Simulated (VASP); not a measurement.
## C: a series in biaxial strain in the (001) plane

Wanted: the response of C to biaxial strain in the (001) plane, as a table, with a fit that predicts a row left out.

Calculated with VASP 6.6.1; LDA; plane waves and PAW (C), in the first sound run; inputs show where later runs differ.

## Step 1: Set-up

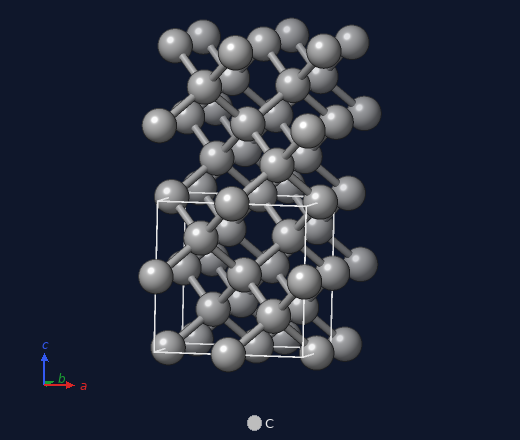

Start, viewed slightly off an axis; carbon light grey. 1×2×2 cells are drawn. This picture shows the conventional cell, with its axes. Some periodic images of atoms are drawn too.

Structure file:

```xyz
2
Lattice="0.0000 1.7835 1.7835 1.7835 0.0000 1.7835 1.7835 1.7835 0.0000" Properties=species:S:1:pos:R:3 pbc="T T T"
C     0.0000    0.0000    0.0000
C     0.8918    0.8918    0.8918
```

## Step 2: Relax the crystal, LDA

The series starts from the cell that this level prefers, so that zero strain is near zero stress.

This step took 2 runs in a row; the last is shown.

Level: LDA; plane waves and PAW (C).

INCAR reads:

```
SYSTEM = C
PREC = Accurate
ENCUT = 600
EDIFF = 1E-07
NELM = 120
ISMEAR = 0
SIGMA = 0.02
LREAL = .FALSE.
ALGO = Normal
GGA = CA
NBANDS = 10
LASPH = .TRUE.
LORBIT = 11
LWAVE = .FALSE.
LCHARG = .FALSE.
KPAR = 8
IBRION = 2
NSW = 40
ISIF = 3
EDIFFG = -0.005
POTIM = 0.4
```

POSCAR reads:

```
C
1.0
    0.0000000000      1.7668691223      1.7668691223
    1.7668691223      0.0000000000      1.7668691223
    1.7668691223      1.7668691223      0.0000000000
C
2
Direct
    0.0000000000      0.0000000000      0.0000000000
    0.2500000000      0.2500000000      0.2500000000
```

KPOINTS reads:

```
Automatic mesh
0
Gamma
14 14 14
0 0 0
```

Potentials, in the order of the species: C (LDA family, release 64).

Run with:

```sh
$ mpirun -np 8 vasp_std
```

Output:

```text
[banner, memory and clock lines left out]
running    8 mpi-ranks, on    1 nodes
[...]
|                                                                             |
|           W    W    AA    RRRRR   N    N  II  N    N   GGGG   !!!           |
|           W    W   A  A   R    R  NN   N  II  NN   N  G    G  !!!           |
|           W    W  A    A  R    R  N N  N  II  N N  N  G       !!!           |
|           W WW W  AAAAAA  RRRRR   N  N N  II  N  N N  G  GGG   !            |
|           WW  WW  A    A  R   R   N   NN  II  N   NN  G    G                |
|           W    W  A    A  R    R  N    N  II  N    N   GGGG   !!!           |
|                                                                             |
|     For optimal performance we recommend to set                             |
|       NCORE = 2 up to number-of-cores-per-socket                            |
|     NCORE specifies how many cores store one orbital (NPAR=cpu/NCORE).      |
|     This setting can greatly improve the performance of VASP for DFT.       |
[...]
|     Unfortunately you need to use the default for GW and RPA                |
|     calculations (for HF NCORE is supported but not extensively tested      |
|     yet).                                                                   |
|                                                                             |

 LDA part: xc-table for (Slater(with rela. corr.)+CA(PZ))
 , standard interpolation
 POSCAR, INCAR and KPOINTS ok, starting setup
[...]
entering main loop
       N       E                     dE             d eps       ncg     rms          rms(c)
DAV:   1     0.225764947053E-01    0.22576E-01   -0.54446E+03  2120   0.891E+02
DAV:   2    -0.207061526879E+02   -0.20729E+02   -0.19786E+02  2798   0.131E+02
DAV:   3    -0.211142547769E+02   -0.40810E+00   -0.40710E+00  2488   0.154E+01
DAV:   4    -0.211151186072E+02   -0.86383E-03   -0.86376E-03  2274   0.831E-01
[...]
DAV:   9    -0.202521614010E+02    0.12387E-04   -0.34034E-05  2370   0.497E-02    0.194E-02
DAV:  10    -0.202521627672E+02   -0.13661E-05   -0.17725E-06  2274   0.121E-02    0.447E-03
DAV:  11    -0.202521627009E+02    0.66264E-07   -0.56512E-08  1640   0.199E-03
   1 F= -.20252163E+02 E0= -.20252163E+02  d E =-.202522E+02
[...]
reached required accuracy - stopping structural energy minimisation
```

Elapsed: 1.6 s, on 8 MPI ranks of Intel Xeon 6975P-C (Granite Rapids), shared host; peak memory 0.86 GiB.

Lines that name or quote the potential files are left out of all logs, and their timing lines are given in words.

From OUTCAR (step 2):

```text
  Total        0.0025777      0.0025777      0.0025777      0.0000000      0.0000000      0.0000000
  in kB        0.3743644      0.3743644      0.3743644      0.0000000      0.0000000      0.0000000
  external PRESSURE =       0.3743644 kB  Pullay stress =       0.0000000 kB

 POSITION                                       TOTAL-FORCE (eV/Angst)
 -----------------------------------------------------------------------------------
      0.00000      0.00000      0.00000         0.000000      0.000000      0.000000
      0.88343      0.88343      0.88343        -0.000000     -0.000000     -0.000000
 -----------------------------------------------------------------------------------
    total drift:                                0.000000      0.000000      0.000000

  FREE ENERGIE OF THE ION-ELECTRON SYSTEM (eV)
  ---------------------------------------------------
  free  energy   TOTEN  =       -20.2521627009 eV

  energy  without entropy=      -20.2521627009  energy(sigma->0) =      -20.25216270

 reached required accuracy - stopping structural energy minimisation

[... 3 further parts left out ...]
[key lines of the parts left out:]
E-fermi :  10.2749
```

Read from the output:

```
energy(sigma→0) of the program : -20.2522 eV
stress, compression positive   : xx, yy, zz 0.04, 0.04, 0.04 GPa
volume                         : 11.032 Å³
ionic steps                    : 1
```

## Step 3: Strain along the normal, LDA

One member in full: the plane is strained by -1.5 %, and the strain along the normal is moved by secant steps until the normal stress is under 0.012 GPa or five steps are spent; the atoms relax at each step.

This step took 4 runs, each at a new trial strain with the atoms of the one before; the last is shown.

Level: LDA; plane waves and PAW (C).

Changes to INCAR since step 2:

```diff
@@ -15,7 +15,7 @@
 LCHARG = .FALSE.
-KPAR = 8
-IBRION = 2
-NSW = 40
-ISIF = 3
-EDIFFG = -0.005
-POTIM = 0.4
+KPAR = 2
+IBRION = 1
+NSW = 25
+ISIF = 2
+EDIFFG = -0.004
+POTIM = 0.3
```

POSCAR reads:

```
C
1.0
    0.0000000000      1.7403660850      1.7742226590
    1.7403660850      0.0000000000      1.7742226590
    1.7403660850      1.7403660850      0.0000000000
C
2
Direct
    0.0000000000      0.0000000000      0.0000000000
    0.2500000000      0.2500000000      0.2500000000
```

KPOINTS is that of step 2.

Run with:

```sh
$ mpirun -np 2 vasp_std
```

Output:

```text
[banner, memory and clock lines left out]
running    2 mpi-ranks, on    1 nodes
[...]
LDA part: xc-table for (Slater(with rela. corr.)+CA(PZ))
 , standard interpolation
 POSCAR, INCAR and KPOINTS ok, starting setup
[...]
entering main loop
       N       E                     dE             d eps       ncg     rms          rms(c)
DAV:   1     0.767973965136E+00    0.76797E+00   -0.54465E+03  5000   0.895E+02
DAV:   2    -0.207285083479E+02   -0.21496E+02   -0.20532E+02  6544   0.135E+02
DAV:   3    -0.211535281338E+02   -0.42502E+00   -0.42378E+00  5758   0.155E+01
DAV:   4    -0.211545057737E+02   -0.97764E-03   -0.97759E-03  5284   0.845E-01
[...]
DAV:   9    -0.202312406768E+02    0.13232E-04   -0.35777E-05  5558   0.508E-02    0.196E-02
DAV:  10    -0.202312420152E+02   -0.13384E-05   -0.17826E-06  5368   0.122E-02    0.460E-03
DAV:  11    -0.202312419600E+02    0.55196E-07   -0.56112E-08  3658   0.200E-03
   1 F= -.20231242E+02 E0= -.20231242E+02  d E =-.202312E+02
 BRION: g(F)=  0.515E-48 g(S)=  0.000E+00
 reached required accuracy - stopping structural energy minimisation
```

It took 6.2 s on 2 MPI ranks; peak memory 0.25 GiB.

OUTCAR, selected parts (step 3):

```text
  Total        1.2913210      1.2913210     -0.0000022      0.0000000     -0.0000000      0.0000000
  in kB      192.4976640    192.4976640     -0.0003242      0.0000000     -0.0000000      0.0000000
  external PRESSURE =     128.3316679 kB  Pullay stress =       0.0000000 kB

 POSITION                                       TOTAL-FORCE (eV/Angst)
 -----------------------------------------------------------------------------------
      0.00000      0.00000      0.00000         0.000000      0.000000      0.000000
      0.87018      0.87018      0.88711        -0.000000     -0.000000      0.000000
 -----------------------------------------------------------------------------------
    total drift:                                0.000000      0.000000      0.000000

  FREE ENERGIE OF THE ION-ELECTRON SYSTEM (eV)
  ---------------------------------------------------
  free  energy   TOTEN  =       -20.2312419600 eV

  energy  without entropy=      -20.2312419600  energy(sigma->0) =      -20.23124196

[... 1 part as in an earlier step ...]

[... 3 further parts left out ...]
[key lines of the parts left out:]
E-fermi :  10.7102
```

Read from the output:

* energy(sigma→0) of the program: -20.2312 eV
* stress, compression positive: xx, yy, zz 19.25, 19.25, 0.00 GPa
* ionic steps: 1

## Step 4: Band edges, TB-mBJ

Short lines in KPOINTS_OPT sample the zone centre along and across the axis, for masses, and the other valleys.

Level: TB-mBJ; plane waves and PAW (C).

INCAR reads:

```
SYSTEM = C
PREC = Accurate
ENCUT = 600
EDIFF = 1E-06
NELM = 150
ISMEAR = 0
SIGMA = 0.02
LREAL = .FALSE.
ALGO = Normal
METAGGA = MBJ
LASPH = .TRUE.
NBANDS = 9
LWAVE = .FALSE.
LCHARG = .FALSE.
KPAR = 2
```

POSCAR is that of step 3.

KPOINTS reads:

```
Automatic mesh
0
Gamma
11 11 11
0 0 0
```

KPOINTS_OPT reads:

```
Line mode
6
Line-mode
Reciprocal
  0.00000000   0.00000000   0.00000000
  0.01411882   0.01411882   0.00000000

  0.00000000   0.00000000   0.00000000
  0.00000000  -0.01384939  -0.01384939

  0.31000000   0.31000000   0.00000000
  0.50000000   0.50000000   0.00000000

  0.00000000   0.31000000   0.31000000
  0.00000000   0.50000000   0.50000000

  0.45000000   0.45000000   0.45000000
  0.50000000   0.50000000   0.50000000

  0.45000000   0.00000000   0.00000000
  0.50000000   0.00000000   0.00000000

  0.42500000   0.42500000   0.00000000
  0.42500000   0.43884939   0.01384939

  0.50000000   0.50000000   0.50000000
  0.49020700   0.50979300   0.50000000
```

Run with:

```sh
$ mpirun -np 2 vasp_std
```

Output:

```text
[banner, memory and clock lines left out]
running    2 mpi-ranks, on    1 nodes
[...]
|                                                                             |
|               ----> ADVICE to this user running VASP <----                  |
|                                                                             |
|     You enforced a specific xc type in the INCAR file but a different       |
|     [... a line on the potential file left out ...]
|     I HOPE YOU KNOW WHAT YOU ARE DOING!                                     |
|                                                                             |

 LDA part: xc-table for (None), standard interpolation
 POSCAR, INCAR and KPOINTS ok, starting setup
[...]
entering main loop
       N       E                     dE             d eps       ncg     rms          rms(c)
DAV:   1    -0.828848304067E+00   -0.82885E+00   -0.55203E+03  2333   0.997E+02
DAV:   2    -0.212035088438E+02   -0.20375E+02   -0.19597E+02  3267   0.128E+02
DAV:   3    -0.215387753877E+02   -0.33527E+00   -0.33427E+00  2617   0.146E+01
DAV:   4    -0.215396120135E+02   -0.83663E-03   -0.83658E-03  3015   0.749E-01
[...]
DAV:  27    -0.195127164057E+02   -0.10810E-05   -0.66522E-11  1159   0.870E-05    0.767E-06
DAV:  28    -0.195127131833E+02    0.32224E-05   -0.71094E-12  1152   0.263E-05    0.176E-06
DAV:  29    -0.195127130904E+02    0.92937E-07   -0.20216E-12  1151   0.144E-05
   1 F= -.19512713E+02 E0= -.19512713E+02  d E =-.103827E-35
 Start KPOINTS_OPT (optional k-point list driver)
k-point batch [1-48\48]
       N       E                     dE             ncg
DAV:   1     0.267011362054E+04   -0.14649E+05      872
DAV:   2     0.141725558863E+04   -0.12529E+04     1269
DAV:   3     0.140324875732E+04   -0.14007E+02     1010
DAV:   4     0.140322210012E+04   -0.26657E-01     1158
DAV:   5     0.140322207395E+04   -0.26162E-04      976
DAV:   6     0.140322207390E+04   -0.58161E-07     1077
```

Run time: 10 s. Hardware: 2 MPI ranks; peak memory 0.26 GiB.

OUTCAR, selected parts (step 4):

```text
  LATTYP: Found a body centered tetragonal cell.
 ALAT       =     2.4612493209
 C/A-ratio  =     1.4417252604

 Subroutine GETGRP returns: Found 16 space group operations
 (whereof  8 operations were pure point group operations)

The static configuration has the point symmetry D_2d.
 The point group associated with its full space group is D_4h.

 Found    126 irreducible k-points:

   k-points           NKPTS =    126   k-points in BZ     NKDIM =    126   number of bands    NBANDS=      9

   dimension x,y,z NGX =    20 NGY =   20 NGZ =   20
   dimension x,y,z NGXF=    40 NGYF=   40 NGZF=   40

   ENCUT  =  600.0 eV  44.10 Ry    6.64 a.u.   4.96  4.96  4.92*2*pi/ulx,y,z

   NELECT =       8.0000    total number of electrons

 E-fermi :  10.7622

 k-point     1 :       0.0000    0.0000    0.0000
  band No.  band energies     occupation
      1     -11.9890      2.00000
      2      10.2555      2.00000
      3      10.5926      2.00000
      4      10.5926      2.00000
      5      17.1770      0.00000
      6      17.1770      0.00000
      7      17.4176      0.00000
      8      26.0319      0.00000
      9      31.8153      0.00000

 k-point     2 :       0.0909    0.0000    0.0000
  band No.  band energies     occupation
      1     -11.7506      2.00000
      2       9.0313      2.00000
      3      10.0130      2.00000
      4      10.2334      2.00000
      5      17.6954      0.00000
      6      17.7649      0.00000
      7      18.1303      0.00000
      8      26.2629      0.00000
      9      32.2657      0.00000

  Total       -3.2181671     -3.2181671     -4.8089794      0.0000000      0.0000000      0.0000000
  in kB     -479.7332582   -479.7332582   -716.8761939      0.0000000      0.0000000      0.0000000
  external PRESSURE =    -558.7809034 kB  Pullay stress =       0.0000000 kB

 POSITION                                       TOTAL-FORCE (eV/Angst)
 -----------------------------------------------------------------------------------
      0.00000      0.00000      0.00000        -0.000000     -0.000000      0.000000
      0.87018      0.87018      0.88711         0.000000      0.000000      0.000000
 -----------------------------------------------------------------------------------
    total drift:                                0.000000      0.000000      0.000000

  FREE ENERGIE OF THE ION-ELECTRON SYSTEM (eV)
  ---------------------------------------------------
  free  energy   TOTEN  =       -19.5127130904 eV

  energy  without entropy=      -19.5127130904  energy(sigma->0) =      -19.51271309

[... 1 part as in an earlier step ...]

[... 7 further parts left out ...]
```

## Step 5: Band edges, r2SCAN

Short lines in KPOINTS_OPT sample the zone centre along and across the axis, for masses, and the other valleys.

Level: r2SCAN; plane waves and PAW (C).

Changes to INCAR since step 4:

```diff
@@ -4,3 +4,3 @@
 EDIFF = 1E-06
-NELM = 150
+NELM = 100
 ISMEAR = 0
@@ -9,3 +9,3 @@
 ALGO = Normal
-METAGGA = MBJ
+METAGGA = R2SCAN
 LASPH = .TRUE.
```

POSCAR is that of step 4.

KPOINTS is that of step 4.

KPOINTS_OPT is that of step 4.

Run with:

```sh
$ mpirun -np 2 vasp_std
```

Output:

```text
[banner, memory and clock lines left out]
running    2 mpi-ranks, on    1 nodes
[...]
[... a notice as in an earlier step ...]

 LDA part: xc-table for (None), standard interpolation
 POSCAR, INCAR and KPOINTS ok, starting setup
[...]
entering main loop
       N       E                     dE             d eps       ncg     rms          rms(c)
DAV:   1    -0.186517984990E+02   -0.18652E+02   -0.56836E+03  2333   0.103E+03
DAV:   2    -0.396171656040E+02   -0.20965E+02   -0.20135E+02  3280   0.133E+02
DAV:   3    -0.399621719559E+02   -0.34501E+00   -0.34394E+00  2591   0.152E+01
DAV:   4    -0.399630329063E+02   -0.86095E-03   -0.86090E-03  3023   0.785E-01
[...]
DAV:   8    -0.375799122444E+02   -0.11639E-02   -0.34063E-03  2479   0.602E-01    0.431E-01
DAV:   9    -0.375802794775E+02   -0.36723E-03   -0.16008E-04  2704   0.176E-01    0.123E-02
DAV:  10    -0.375802798176E+02   -0.34018E-06   -0.43532E-06  2727   0.186E-02
   1 F= -.37580280E+02 E0= -.37580280E+02  d E =-.165189E-24
 Start KPOINTS_OPT (optional k-point list driver)
k-point batch [1-48\48]
       N       E                     dE             ncg
DAV:   1     0.255398033429E+04   -0.14765E+05      888
DAV:   2     0.134474594675E+04   -0.12092E+04     1254
DAV:   3     0.132949459189E+04   -0.15251E+02      996
DAV:   4     0.132946102992E+04   -0.33562E-01     1111
DAV:   5     0.132946099667E+04   -0.33245E-04      988
DAV:   6     0.132946099661E+04   -0.60956E-07     1031
```

Elapsed: 12 s, on 2 MPI ranks; peak memory 0.26 GiB; 23 s of CPU time.

(Part 1 of 2 ends here.)

[Lines on the potential files, build, host, timing and source positions are cut from VASP's logs without a mark.]

[Logs are printed without paths, hosts, clocks, repeated set-up lines and the standing remarks that a program may print on its own settings, such as how far it seeks lower states.]

[Hosts, paths, dates, database ids (printed as entryN), source tags and the programs' standing remarks are cut or masked in the printed files.]

[In band tables of VASP the shares of atoms and orbitals are scaled to a sum of 1 inside the atoms' spheres.]
